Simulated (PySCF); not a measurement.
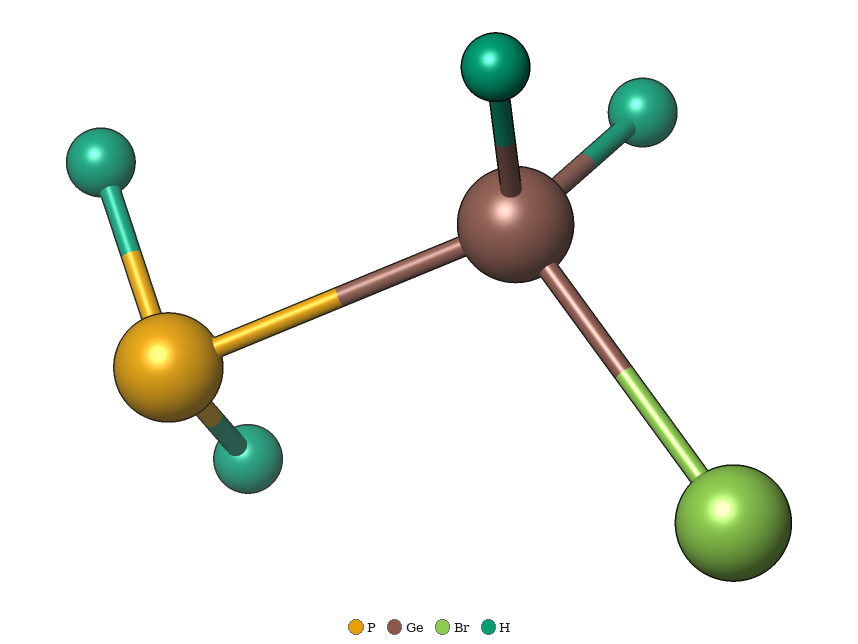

The geometry was computed by an optimisation with PBE0-D3(BJ)/def2-SVP. No frequency run is at hand to confirm it as a minimum.

**Which formula does it have?**

BrGeH₄P, 7 atoms: 1 bromine, 1 germanium, 4 hydrogen and 1 phosphorus.

**Count the bonded pairs by element.**

2 P–H, 2 Ge–H, 1 Ge–P, 1 Br–Ge.

**Give the symmetry (Schoenflies symbol).**

C1.

**How many sets of symmetry-equivalent atoms are there?**

7: 1 P, 1 Ge, 1 Br, 1 H, 1 H, 1 H, 1 H.

**Write the SMILES.**

[PH2][GeH2][Br]

Run time: the PBE0-D3(BJ)/def2-SVP geometry optimisation behind this (7 atoms in its input) needed 14 s (wall time) on one thread (processor not recorded).
